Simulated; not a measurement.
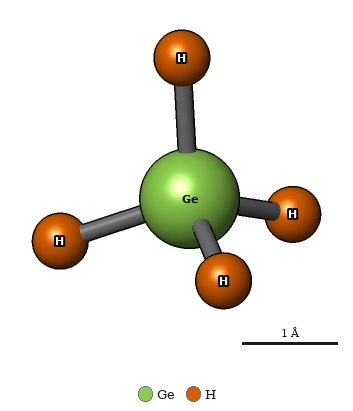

Fig. 1: The input geometry (ball-and-stick view, seen at a tilt). Sticks mark near contacts.

Run report: GeH4, molecular dynamics (part 1 of 3)

GeH4, computed with RKS B3LYP-D4/def2-SVP.

It belongs to a series of runs on one base structure; here: dynamics from the start.

## Input
```yaml
crystal:
  periodic: [false, false, false]
  atoms:
    - { symbol: Ge, position_ang: [0.000217, 0.0, 0.000244] }
    - { symbol: H, position_ang: [0.000157, 0.0, 1.541486] }
    - { symbol: H, position_ang: [1.453404, 0.0, -0.513246] }
    - { symbol: H, position_ang: [-0.726089, 1.258386, -0.513542] }
    - { symbol: H, position_ang: [-0.726089, -1.258386, -0.513542] }
basis:
  gaussian: { orbitals: def2-SVP }
hamiltonian:
  xc: b3lyp
  dispersion: d4
md:
  timestep: 0.5
  n_steps: 166
  ensemble: nve_milne
  temperature: 700.0
  initial_velocities: maxwell_boltzmann
  seed: 79938
```

Run as:
```bash
dft run input.yaml --threads 1 --pin off --max-ram 2048MiB --backend cpu --events-out ev --progress --plain --runs-dir out
```

## The program's output
```
Engine: dft, aarch64-unknown-linux-gnu
Functional definition: B3LYP
  parameter a0 = 0.2
  parameter ax = 0.72
  parameter ac = 0.81
  exchange = (1 - a0 - ax)*slater_x + ax*b88_x + a0*exact_x
  correlation = (1 - ac)*vwn_rpa_c + ac*lyp_c
568 factors; integrals over basis functions are off by at most 2.5e-4 eV
mean field evaluation 1: about -56576.8867 eV, gradient 1.6e1 eV
mean field evaluation 2: about -56577.0973 eV, gradient 1.4e1 eV
mean field evaluation 4: about -56577.2470 eV, gradient 2.1e-1 eV
mean field evaluation 8: about -56577.2451 eV, gradient 3.2e-4 eV
mean field -56577.24514162 eV, -2079.1754095205 hartree, gradient 1.4e-5 eV, S^2 0.000000; 0 other end points of the search recorded, 0 dependent functions left out
the calculation of the forces begins
reference -56577.24534719 eV, -2079.1754170751 hartree; 18, 18 occupied and 34, 34 virtual orbitals, 568 factors
md step     0: t =     0.00 fs  T =   700.0 K  F+E_penalty+E_count = -56577.31509074 eV  E_kin = 0.271446 eV  conserved = -56577.04364474 eV  (20 SCF iters)
these checks for a lower state are left out or cut short: starts, cluster_reference, orbital_swaps, neighbouring_geometries, increment
568 factors; integrals over basis functions are off by at most 2.5e-4 eV
mean field evaluation 16: about -56577.2416 eV, gradient 1.4e-5 eV
mean field -56577.24161453 eV, -2079.1752799022 hartree, gradient 1.6e-5 eV, S^2 0.000000; 0 other end points of the search recorded, 0 dependent functions left out
the calculation of the forces begins
reference -56577.24181998 eV, -2079.1752874522 hartree; 18, 18 occupied and 34, 34 virtual orbitals, 568 factors
md step     1: t =     0.50 fs  T =   691.0 K  F+E_penalty+E_count = -56577.31158151 eV  E_kin = 0.267968 eV  conserved = -56577.04361387 eV  (20 SCF iters, 3 dispersion substeps)
[... from here on the SCF iterations and repeated set-up lines of each step are left out, up to the last step ...]
md step     2: t =     1.00 fs  T =   663.6 K  F+E_penalty+E_count = -56577.30098106 eV  E_kin = 0.257333 eV  conserved = -56577.04364848 eV  (20 SCF iters, 3 dispersion substeps)
md step     3: t =     1.50 fs  T =   621.2 K  F+E_penalty+E_count = -56577.28456902 eV  E_kin = 0.240906 eV  conserved = -56577.04366262 eV  (20 SCF iters, 3 dispersion substeps)
md step     4: t =     2.00 fs  T =   568.9 K  F+E_penalty+E_count = -56577.26424477 eV  E_kin = 0.220593 eV  conserved = -56577.04365169 eV  (20 SCF iters, 3 dispersion substeps)
md step     5: t =     2.50 fs  T =   512.1 K  F+E_penalty+E_count = -56577.24223651 eV  E_kin = 0.198586 eV  conserved = -56577.04365048 eV  (20 SCF iters, 3 dispersion substeps)
md step     6: t =     3.00 fs  T =   456.6 K  F+E_penalty+E_count = -56577.22073430 eV  E_kin = 0.177074 eV  conserved = -56577.04366001 eV  (20 SCF iters, 3 dispersion substeps)
md step     7: t =     3.50 fs  T =   407.1 K  F+E_penalty+E_count = -56577.20151663 eV  E_kin = 0.157862 eV  conserved = -56577.04365472 eV  (20 SCF iters, 3 dispersion substeps)
md step     8: t =     4.00 fs  T =   366.3 K  F+E_penalty+E_count = -56577.18568642 eV  E_kin = 0.142032 eV  conserved = -56577.04365446 eV  (20 SCF iters, 3 dispersion substeps)
md step     9: t =     4.50 fs  T =   334.9 K  F+E_penalty+E_count = -56577.17353405 eV  E_kin = 0.129880 eV  conserved = -56577.04365447 eV  (20 SCF iters, 3 dispersion substeps)
md step    10: t =     5.00 fs  T =   311.8 K  F+E_penalty+E_count = -56577.16456954 eV  E_kin = 0.120913 eV  conserved = -56577.04365605 eV  (21 SCF iters, 3 dispersion substeps)
md step    11: t =     5.50 fs  T =   294.2 K  F+E_penalty+E_count = -56577.15773761 eV  E_kin = 0.114081 eV  conserved = -56577.04365641 eV  (20 SCF iters, 3 dispersion substeps)
md step    12: t =     6.00 fs  T =   278.7 K  F+E_penalty+E_count = -56577.15170444 eV  E_kin = 0.108056 eV  conserved = -56577.04364803 eV  (21 SCF iters, 3 dispersion substeps)
md step    13: t =     6.50 fs  T =   261.8 K  F+E_penalty+E_count = -56577.14516769 eV  E_kin = 0.101512 eV  conserved = -56577.04365585 eV  (20 SCF iters, 3 dispersion substeps)
md step    14: t =     7.00 fs  T =   241.1 K  F+E_penalty+E_count = -56577.13713614 eV  E_kin = 0.093479 eV  conserved = -56577.04365702 eV  (21 SCF iters, 3 dispersion substeps)
md step    15: t =     7.50 fs  T =   215.2 K  F+E_penalty+E_count = -56577.12709888 eV  E_kin = 0.083454 eV  conserved = -56577.04364480 eV  (21 SCF iters, 3 dispersion substeps)
md step    16: t =     8.00 fs  T =   184.2 K  F+E_penalty+E_count = -56577.11509703 eV  E_kin = 0.071441 eV  conserved = -56577.04365577 eV  (20 SCF iters, 3 dispersion substeps)
md step    17: t =     8.50 fs  T =   149.7 K  F+E_penalty+E_count = -56577.10170425 eV  E_kin = 0.058047 eV  conserved = -56577.04365722 eV  (20 SCF iters, 3 dispersion substeps)
md step    18: t =     9.00 fs  T =   114.2 K  F+E_penalty+E_count = -56577.08792884 eV  E_kin = 0.044283 eV  conserved = -56577.04364587 eV  (20 SCF iters, 3 dispersion substeps)
md step    19: t =     9.50 fs  T =    81.0 K  F+E_penalty+E_count = -56577.07507929 eV  E_kin = 0.031423 eV  conserved = -56577.04365588 eV  (21 SCF iters, 3 dispersion substeps)
md step    20: t =    10.00 fs  T =    54.0 K  F+E_penalty+E_count = -56577.06459359 eV  E_kin = 0.020937 eV  conserved = -56577.04365695 eV  (20 SCF iters, 3 dispersion substeps)
md step    21: t =    10.50 fs  T =    36.7 K  F+E_penalty+E_count = -56577.05786451 eV  E_kin = 0.014215 eV  conserved = -56577.04364978 eV  (20 SCF iters, 3 dispersion substeps)
md step    22: t =    11.00 fs  T =    32.0 K  F+E_penalty+E_count = -56577.05607218 eV  E_kin = 0.012417 eV  conserved = -56577.04365491 eV  (20 SCF iters, 3 dispersion substeps)
md step    23: t =    11.50 fs  T =    42.2 K  F+E_penalty+E_count = -56577.06001142 eV  E_kin = 0.016356 eV  conserved = -56577.04365528 eV  (16 SCF iters, 3 dispersion substeps)
md step    24: t =    12.00 fs  T =    67.9 K  F+E_penalty+E_count = -56577.06996606 eV  E_kin = 0.026311 eV  conserved = -56577.04365464 eV  (16 SCF iters, 3 dispersion substeps)
md step    25: t =    12.50 fs  T =   108.3 K  F+E_penalty+E_count = -56577.08563710 eV  E_kin = 0.041984 eV  conserved = -56577.04365328 eV  (16 SCF iters, 3 dispersion substeps)
md step    26: t =    13.00 fs  T =   161.1 K  F+E_penalty+E_count = -56577.10612032 eV  E_kin = 0.062467 eV  conserved = -56577.04365304 eV  (19 SCF iters, 3 dispersion substeps)
md step    27: t =    13.50 fs  T =   222.6 K  F+E_penalty+E_count = -56577.12998591 eV  E_kin = 0.086328 eV  conserved = -56577.04365830 eV  (21 SCF iters, 3 dispersion substeps)
md step    28: t =    14.00 fs  T =   288.3 K  F+E_penalty+E_count = -56577.15543942 eV  E_kin = 0.111789 eV  conserved = -56577.04365078 eV  (20 SCF iters, 3 dispersion substeps)
md step    29: t =    14.50 fs  T =   353.0 K  F+E_penalty+E_count = -56577.18053152 eV  E_kin = 0.136881 eV  conserved = -56577.04365025 eV  (20 SCF iters, 3 dispersion substeps)
md step    30: t =    15.00 fs  T =   412.0 K  F+E_penalty+E_count = -56577.20342128 eV  E_kin = 0.159761 eV  conserved = -56577.04365988 eV  (21 SCF iters, 3 dispersion substeps)
md step    31: t =    15.50 fs  T =   461.6 K  F+E_penalty+E_count = -56577.22263262 eV  E_kin = 0.178983 eV  conserved = -56577.04364947 eV  (20 SCF iters, 3 dispersion substeps)
md step    32: t =    16.00 fs  T =   499.3 K  F+E_penalty+E_count = -56577.23725786 eV  E_kin = 0.193609 eV  conserved = -56577.04364924 eV  (20 SCF iters, 3 dispersion substeps)
md step    33: t =    16.50 fs  T =   524.6 K  F+E_penalty+E_count = -56577.24708616 eV  E_kin = 0.203426 eV  conserved = -56577.04365968 eV  (20 SCF iters, 3 dispersion substeps)
md step    34: t =    17.00 fs  T =   538.9 K  F+E_penalty+E_count = -56577.25260749 eV  E_kin = 0.208957 eV  conserved = -56577.04365078 eV  (20 SCF iters, 3 dispersion substeps)
md step    35: t =    17.50 fs  T =   544.8 K  F+E_penalty+E_count = -56577.25489741 eV  E_kin = 0.211246 eV  conserved = -56577.04365133 eV  (20 SCF iters, 3 dispersion substeps)
md step    36: t =    18.00 fs  T =   546.0 K  F+E_penalty+E_count = -56577.25538265 eV  E_kin = 0.211725 eV  conserved = -56577.04365813 eV  (20 SCF iters, 3 dispersion substeps)
md step    37: t =    18.50 fs  T =   546.4 K  F+E_penalty+E_count = -56577.25552129 eV  E_kin = 0.211867 eV  conserved = -56577.04365417 eV  (20 SCF iters, 3 dispersion substeps)
md step    38: t =    19.00 fs  T =   548.9 K  F+E_penalty+E_count = -56577.25649381 eV  E_kin = 0.212839 eV  conserved = -56577.04365464 eV  (19 SCF iters, 3 dispersion substeps)
md step    39: t =    19.50 fs  T =   555.2 K  F+E_penalty+E_count = -56577.25893745 eV  E_kin = 0.215283 eV  conserved = -56577.04365399 eV  (20 SCF iters, 3 dispersion substeps)
md step    40: t =    20.00 fs  T =   565.1 K  F+E_penalty+E_count = -56577.26280397 eV  E_kin = 0.219147 eV  conserved = -56577.04365696 eV  (20 SCF iters, 3 dispersion substeps)
md step    41: t =    20.50 fs  T =   577.0 K  F+E_penalty+E_count = -56577.26739602 eV  E_kin = 0.223739 eV  conserved = -56577.04365662 eV  (21 SCF iters, 3 dispersion substeps)
md step    42: t =    21.00 fs  T =   587.6 K  F+E_penalty+E_count = -56577.27152315 eV  E_kin = 0.227875 eV  conserved = -56577.04364843 eV  (20 SCF iters, 3 dispersion substeps)
md step    43: t =    21.50 fs  T =   593.4 K  F+E_penalty+E_count = -56577.27375684 eV  E_kin = 0.230099 eV  conserved = -56577.04365780 eV  (20 SCF iters, 3 dispersion substeps)
md step    44: t =    22.00 fs  T =   590.7 K  F+E_penalty+E_count = -56577.27272890 eV  E_kin = 0.229072 eV  conserved = -56577.04365695 eV  (20 SCF iters, 3 dispersion substeps)
md step    45: t =    22.50 fs  T =   577.0 K  F+E_penalty+E_count = -56577.26737478 eV  E_kin = 0.223730 eV  conserved = -56577.04364476 eV  (20 SCF iters, 3 dispersion substeps)
md step    46: t =    23.00 fs  T =   550.4 K  F+E_penalty+E_count = -56577.25710965 eV  E_kin = 0.213452 eV  conserved = -56577.04365769 eV  (20 SCF iters, 3 dispersion substeps)
md step    47: t =    23.50 fs  T =   511.3 K  F+E_penalty+E_count = -56577.24191740 eV  E_kin = 0.198260 eV  conserved = -56577.04365698 eV  (20 SCF iters, 3 dispersion substeps)
md step    48: t =    24.00 fs  T =   460.8 K  F+E_penalty+E_count = -56577.22234805 eV  E_kin = 0.178703 eV  conserved = -56577.04364545 eV  (21 SCF iters, 3 dispersion substeps)
md step    49: t =    24.50 fs  T =   401.8 K  F+E_penalty+E_count = -56577.19946142 eV  E_kin = 0.155804 eV  conserved = -56577.04365767 eV  (20 SCF iters, 3 dispersion substeps)
md step    50: t =    25.00 fs  T =   338.0 K  F+E_penalty+E_count = -56577.17471508 eV  E_kin = 0.131058 eV  conserved = -56577.04365705 eV  (20 SCF iters, 3 dispersion substeps)
md step    51: t =    25.50 fs  T =   273.8 K  F+E_penalty+E_count = -56577.14982374 eV  E_kin = 0.106174 eV  conserved = -56577.04364945 eV  (21 SCF iters, 3 dispersion substeps)
md step    52: t =    26.00 fs  T =   213.9 K  F+E_penalty+E_count = -56577.12659726 eV  E_kin = 0.082941 eV  conserved = -56577.04365639 eV  (21 SCF iters, 3 dispersion substeps)
md step    53: t =    26.50 fs  T =   162.7 K  F+E_penalty+E_count = -56577.10673542 eV  E_kin = 0.063079 eV  conserved = -56577.04365636 eV  (21 SCF iters, 3 dispersion substeps)
md step    54: t =    27.00 fs  T =   123.7 K  F+E_penalty+E_count = -56577.09162978 eV  E_kin = 0.047975 eV  conserved = -56577.04365519 eV  (18 SCF iters, 3 dispersion substeps)
md step    55: t =    27.50 fs  T =    99.3 K  F+E_penalty+E_count = -56577.08217820 eV  E_kin = 0.038524 eV  conserved = -56577.04365418 eV  (19 SCF iters, 3 dispersion substeps)
md step    56: t =    28.00 fs  T =    90.2 K  F+E_penalty+E_count = -56577.07862309 eV  E_kin = 0.034968 eV  conserved = -56577.04365480 eV  (20 SCF iters, 3 dispersion substeps)
md step    57: t =    28.50 fs  T =    95.0 K  F+E_penalty+E_count = -56577.08050028 eV  E_kin = 0.036840 eV  conserved = -56577.04366031 eV  (19 SCF iters, 3 dispersion substeps)
md step    58: t =    29.00 fs  T =   111.0 K  F+E_penalty+E_count = -56577.08669639 eV  E_kin = 0.043045 eV  conserved = -56577.04365105 eV  (21 SCF iters, 3 dispersion substeps)
md step    59: t =    29.50 fs  T =   134.0 K  F+E_penalty+E_count = -56577.09560683 eV  E_kin = 0.051955 eV  conserved = -56577.04365222 eV  (21 SCF iters, 3 dispersion substeps)
md step    60: t =    30.00 fs  T =   159.2 K  F+E_penalty+E_count = -56577.10541551 eV  E_kin = 0.061753 eV  conserved = -56577.04366282 eV  (22 SCF iters, 3 dispersion substeps)
md step    61: t =    30.50 fs  T =   182.5 K  F+E_penalty+E_count = -56577.11441512 eV  E_kin = 0.070767 eV  conserved = -56577.04364822 eV  (21 SCF iters, 3 dispersion substeps)
md step    62: t =    31.00 fs  T =   200.3 K  F+E_penalty+E_count = -56577.12131539 eV  E_kin = 0.077665 eV  conserved = -56577.04365029 eV  (20 SCF iters, 3 dispersion substeps)
md step    63: t =    31.50 fs  T =   211.0 K  F+E_penalty+E_count = -56577.12549557 eV  E_kin = 0.081833 eV  conserved = -56577.04366288 eV  (20 SCF iters, 3 dispersion substeps)
md step    64: t =    32.00 fs  T =   215.3 K  F+E_penalty+E_count = -56577.12712771 eV  E_kin = 0.083479 eV  conserved = -56577.04364864 eV  (21 SCF iters, 3 dispersion substeps)
md step    65: t =    32.50 fs  T =   215.4 K  F+E_penalty+E_count = -56577.12716068 eV  E_kin = 0.083509 eV  conserved = -56577.04365158 eV  (20 SCF iters, 3 dispersion substeps)
md step    66: t =    33.00 fs  T =   215.3 K  F+E_penalty+E_count = -56577.12713997 eV  E_kin = 0.083478 eV  conserved = -56577.04366167 eV  (20 SCF iters, 3 dispersion substeps)
md step    67: t =    33.50 fs  T =   219.8 K  F+E_penalty+E_count = -56577.12888650 eV  E_kin = 0.085233 eV  conserved = -56577.04365308 eV  (20 SCF iters, 3 dispersion substeps)
md step    68: t =    34.00 fs  T =   233.3 K  F+E_penalty+E_count = -56577.13411446 eV  E_kin = 0.090460 eV  conserved = -56577.04365487 eV  (20 SCF iters, 3 dispersion substeps)
md step    69: t =    34.50 fs  T =   258.8 K  F+E_penalty+E_count = -56577.14403131 eV  E_kin = 0.100373 eV  conserved = -56577.04365818 eV  (20 SCF iters, 3 dispersion substeps)
md step    70: t =    35.00 fs  T =   297.5 K  F+E_penalty+E_count = -56577.15902859 eV  E_kin = 0.115371 eV  conserved = -56577.04365790 eV  (20 SCF iters, 3 dispersion substeps)
md step    71: t =    35.50 fs  T =   347.9 K  F+E_penalty+E_count = -56577.17856616 eV  E_kin = 0.134909 eV  conserved = -56577.04365683 eV  (20 SCF iters, 3 dispersion substeps)
md step    72: t =    36.00 fs  T =   406.3 K  F+E_penalty+E_count = -56577.20122536 eV  E_kin = 0.157574 eV  conserved = -56577.04365175 eV  (20 SCF iters, 3 dispersion substeps)
md step    73: t =    36.50 fs  T =   467.5 K  F+E_penalty+E_count = -56577.22495068 eV  E_kin = 0.181291 eV  conserved = -56577.04366013 eV  (20 SCF iters, 3 dispersion substeps)
md step    74: t =    37.00 fs  T =   525.5 K  F+E_penalty+E_count = -56577.24742397 eV  E_kin = 0.203767 eV  conserved = -56577.04365659 eV  (20 SCF iters, 3 dispersion substeps)
md step    75: t =    37.50 fs  T =   574.5 K  F+E_penalty+E_count = -56577.26643738 eV  E_kin = 0.222791 eV  conserved = -56577.04364605 eV  (20 SCF iters, 3 dispersion substeps)
md step    76: t =    38.00 fs  T =   610.0 K  F+E_penalty+E_count = -56577.28022459 eV  E_kin = 0.236564 eV  conserved = -56577.04366057 eV  (20 SCF iters, 3 dispersion substeps)
md step    77: t =    38.50 fs  T =   629.3 K  F+E_penalty+E_count = -56577.28768870 eV  E_kin = 0.244033 eV  conserved = -56577.04365616 eV  (20 SCF iters, 3 dispersion substeps)
```

The B3LYP-D4/def2-SVP dynamics run behind this (5 atoms in its input) took 2.6 min of wall time on one thread of Arm Neoverse V1, with a peak memory of 0.096 GiB. The host was shared, so the time is rough. The program was a development build.
